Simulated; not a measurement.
# Does disorder add resistance in series? Pt(111) layers with 50 % Ru

Two lengths of the disordered region are known. What area resistance does the third give?

**Method.** Plane waves with PAW datasets at their recommended cutoffs (420 eV for most), Fermi-Dirac smearing; ballistic transmission by layer matching. The area resistance is RA = A (h/2e²)(1/T − 1/N), with T the zone-mean transmission per spin and N the lead's channels, both averaged over a few energies near the Fermi level; for magnets each spin is taken apart, with h/e², and the two conduct in parallel. Lateral cell 2x2, PBE, a fresh random draw for each length.

The runs, with one result withheld:

```tsv
length (Å)	channels N	RA (fΩ m²)
9.06	6.753	0.623
18.1	6.747	1.11
27.2	6.753	?
```

**Fit on the rows shown.**

Ohm's law makes RA linear in the length: the slope is (1.11 − 0.623)/(18.1 − 9.06) = 0.0537 fΩ m² per Å, or 54 µΩ cm. Then 1.11 + 0.0537 × 9.06. Predicted: 1.59 fΩ m².

What the run gave:

1.39 fΩ m², so the prediction is 15 % too high. The three lengths together give 42 µΩ cm. The two increments are 0.49 and 0.28 fΩ m²; with one draw for each length, their difference can't be told from scatter.

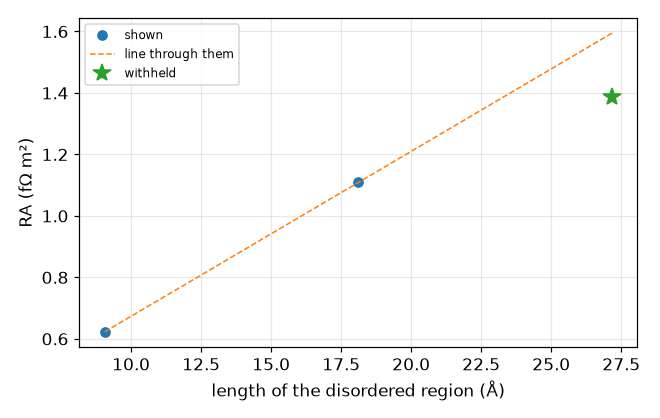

Area resistance against length.

Caveats: The scatterers repeat sideways with the small cell. The slope is a raw one; a model of isotropic scattering puts it 1.01 times the bulk value over these lengths. Atoms sit unrelaxed on the host's lattice, and the pair may not mix at random in practice. Spin-orbit coupling is left out, which matters for Pt.

Wall times in the study that this comes from, which may hold more runs than are used here (SCF and transmission, PBE, k-mesh 5×5×1, cutoff 420 eV), all on 4 threads of Intel Xeon Platinum 8375C at 2.90GHz (Ice Lake), shared host:

| formula | atoms | wall time |
| --- | --- | --- |
| RuPt4 | 40 | 4.3 min |
| Ru2Pt5 | 56 | 7.8 min |
| RuPt2 | 72 | 12 min |

[Logs are printed without paths, hosts, clocks, repeated set-up lines and the standing remarks that a program may print on its own settings, such as how far it seeks lower states.]
